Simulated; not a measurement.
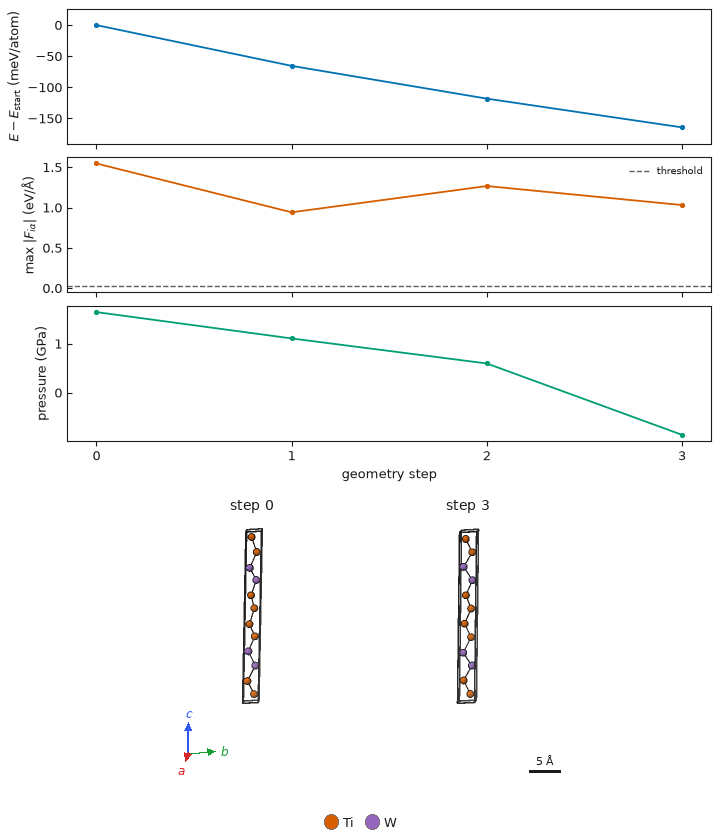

First and last geometry of a relaxation of crystalline Ti$_{2}$W (a generated structure, set up in P1) (coarse preliminary run), with the history of the run. A ball-and-stick model of the cell of the calculation, seen from a free direction.

Level of theory: DFT PBE, scalar-relativistic, plane waves, PAW.

Input file:
```yaml
crystal:
  lattice:
    - [2.9238924321, -0.0065366307, -0.0419037312]
    - [-1.4676071042, 2.4735777317, 0.0304905189]
    - [-0.4196497525, 0.11030386, 27.9534773454]
  atoms:
    - { symbol: Ti, position: [0.265344273, 0.6662945412, 0.3776558757] }
    - { symbol: Ti, position: [0.338692889, 0.6883496478, 0.8707170301] }
    - { symbol: Ti, position: [0.4028210499, 0.6974613747, 0.0419815891] }
    - { symbol: Ti, position: [0.3884777168, 0.6072454758, 0.5435275655] }
    - { symbol: Ti, position: [0.6264148464, 0.3240378833, 0.4557892049] }
    - { symbol: Ti, position: [0.6789878099, 0.3569637728, 0.9647627472] }
    - { symbol: Ti, position: [0.6366800622, 0.2662861141, 0.1242398567] }
    - { symbol: Ti, position: [0.7042373201, 0.3960307291, 0.624678136] }
    - { symbol: W, position: [0.4027728132, 0.7388136657, 0.2084018248] }
    - { symbol: W, position: [0.3702794674, 0.6948310808, 0.7074821605] }
    - { symbol: W, position: [0.5824227321, 0.2859952419, 0.296655012] }
    - { symbol: W, position: [0.6028690199, 0.2776904727, 0.7841089974] }
basis:
  ecutwfc: 420
kpoints:
  mp_grid: { grid: [12, 12, 1] }
hamiltonian:
  xc: pbe
scf:
  occupations: { method: gaussian, width: 0.2 }
  lower_state_search: "off"
output:
  forces: true
  stress: true
  eigenvalues: true
relax:
  adjacent_minimum: "off"
  f_tol: 0.025
  max_steps: 60
  cell: { stress_tol: 0.25 }
```

Run as
```bash
dft run input.yaml --threads 1 --pin off --max-ram 2560MiB --backend cpu --events-out ev --progress --plain --runs-dir out
```

Q: Read the history and describe the run.

A: The run was cut off at its time limit before the relaxation converged, so the last structure is only a point on the way. W12 moves most relative to the cell: 0.46 Å in a general direction near [−3 −1 0]. By element the largest moves are W 0.46 Å, Ti 0.27 Å. The drawn cell changes as follows: a 2.924 → 2.817 Å (−3.7 %), b 2.876 → 3.119 Å (+8.4 %), c 27.957 → 27.871 Å (−0.3 %), α 88.8° → 89.4°, β 91.7° → 92.0°, γ 120.8° → 123.8°; the volume changes by +0.7 %. Near-neighbour distances that change, for instance: W9–W11 3.817 → 2.975 Å, W10–W12 3.729 → 3.085 Å, W10–W12 (another image) 2.912 → 3.385 Å, W9–W11 (another image) 2.923 → 2.617 Å. New bonds form: W9–W11 (3.82 → 2.97 Å). The space group stays P1 (No. 1). Over 3 geometry steps the energy falls by 164 meV per atom. The largest force component goes from 1.5 to 1 eV/Å. The pressure goes from 1.65 to −0.86 GPa.

```tsv
step	E − E(0), meV/atom	largest force component, eV/Å	pressure, GPa	volume, Å³/atom
0	0.00	1.5476	1.65	16.822
1	-65.47	0.9421	1.11	16.827
2	-118.11	1.2677	0.60	16.863
3	-164.30	1.0321	-0.86	16.946
```

Timing: the PBE cell relaxation behind this (12 atoms in its input) was stopped at its time limit after 9.7 min of wall time on one thread of Intel Xeon Platinum 8259CL (Skylake/Cascade Lake), with a peak memory of 1.3 GiB. The host was shared, so the time is rough. The program was a development build.
